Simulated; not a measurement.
**C3H2Li (SMILES [Li][C]#C[CH2+]) (charge +1): density, localisation and related maps**

```yaml
atoms:
  - { symbol: C, position_ang: [-0.3240, -0.5254, -0.2576] }
  - { symbol: C, position_ang: [-0.9937, -1.3096, -1.1016] }
  - { symbol: C, position_ang: [0.3095, 0.2164, 0.5409] }
  - { symbol: Li, position_ang: [1.3343, 1.4163, 1.8321] }
  - { symbol: H, position_ang: [-1.9247, -1.7982, -0.7991] }
  - { symbol: H, position_ang: [-0.6293, -1.4844, -2.1183] }
```

Geometry: PBE0-D3(BJ)/pcseg-1.

Level of theory: isolated molecule in a Gaussian basis; Kohn-Sham density functional theory, functional PBE0.

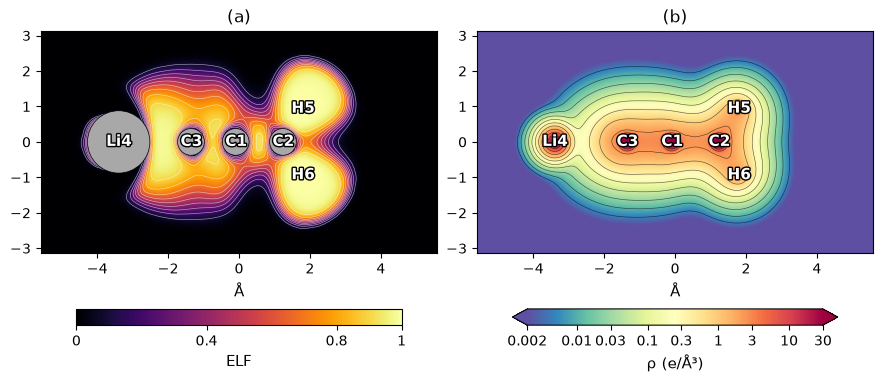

Figure 1. (a) ELF; (b) total electron density on the molecular plane. Grey discs cover the atomic cores in the ELF map.

### What does the map show?

The plane passes through C, Li and H nuclei.
C–C (1.26 Å): ρ is about 2.7 e/Å³ halfway; the ELF peaks at about 0.90 between the atoms: a multiple bond.
C–Li (2.04 Å): the density is about 0.43 e/Å³ at the midpoint; the ELF peaks at about 1 in the valence shell of C, 0.8 Å from its nucleus, and is about 0.95 at the midpoint.
C–H (1.09 Å): ρ at the midpoint is about 2.1 e/Å³; the ELF climbs to about 1 towards the hydrogen, as it does in any bond to H; a covalent bond by its length.
C–C (1.33 Å): the density is about 2.4 e/Å³ at the midpoint; the ELF peaks at about 0.95 between the atoms: a short, multiple covalent bond.

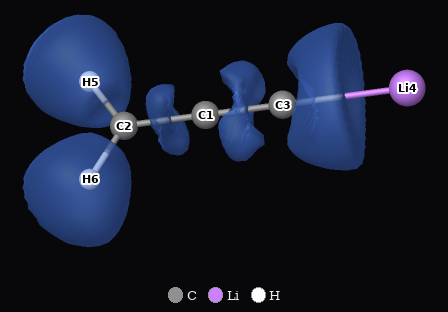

Figure 2. Isosurface of the ELF at 0.85 (blue), seen at a tilt. Core shells and regions of very low density are left out.

### Where are the electrons localised?

The ELF exceeds this value in two regions between bonded C–C atoms (shared pairs), two regions around hydrogen nuclei and one lobe of the valence shell of C pointing towards Li.

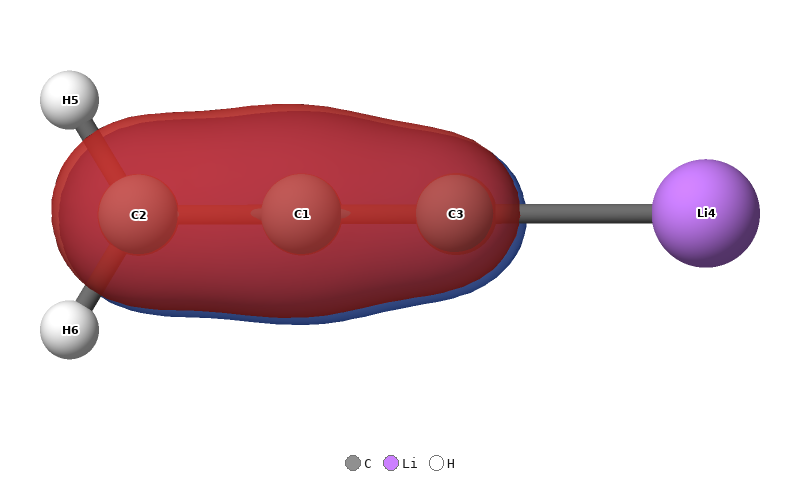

Figure 3. The HOMO−1 at ±0.15 Å⁻³ᐟ² (red and blue are the two phases), seen across its widest extent.

### What is the character of this orbital?

Its weight (Hirshfeld) is mainly on C1 (about 45 %), C2 (about 30 %) and C3 (about 20 %); it changes sign across the molecular plane (π type); π-bonding across C1–C2 and C1–C3. Its energy is −14.55 eV.

Cost: the run behind this (6 atoms in its input) took 3.6 s of wall time on one thread of Arm Neoverse V2. Launch command: `dft run input.yaml --threads 1 --pin off --max-ram 2610MiB --events-out events.jsonl --progress --plain --runs-dir runs`. The host was shared, and the program was a development build.
